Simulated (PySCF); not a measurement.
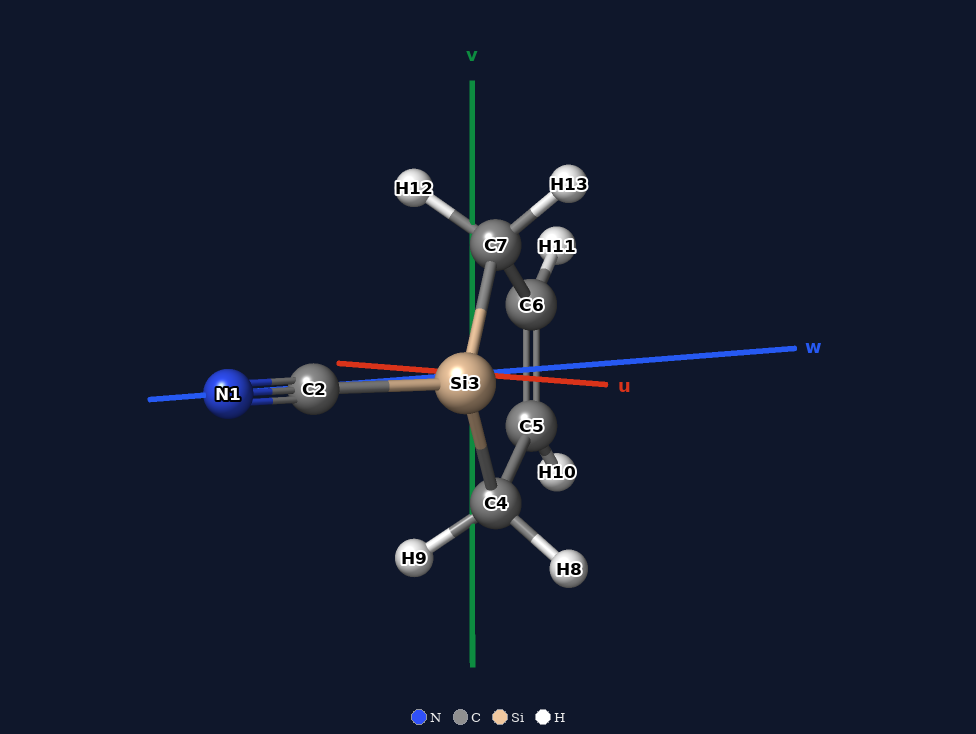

The lines u, v and w are the principal axes of the g tensor. State: neutral, doublet. The computed structure is the end point of a GFN2-xTB optimisation. No frequency run is at hand to confirm it as a minimum. Level of theory: UKS B3LYP, pcH-1 on C H N Si, non-relativistic, mean-field spin-orbit, GIAO (PySCF 2.14.0).

Question: Along which axis does g lie farthest from the free-electron value?

Answer: Along w (nearly parallel to the N1–C2 bond): the shift is 1814 ppm.

Give the principal values and shifts.

```csv
axis,g,shift (ppm)
u,2.00205,−264
v,2.00306,740
w,2.00413,1814
```

The geometry is semi-empirical. Around Si such bond lengths and angles can be off by a tenth of an ångström or more and by several degrees, and values that hang on the shape move with them.

Run time: the PySCF run behind this (13 atoms in its input) took 58 s of wall time on one thread of Arm Neoverse V1, with a peak memory of 0.88 GiB. The host was shared with other jobs.
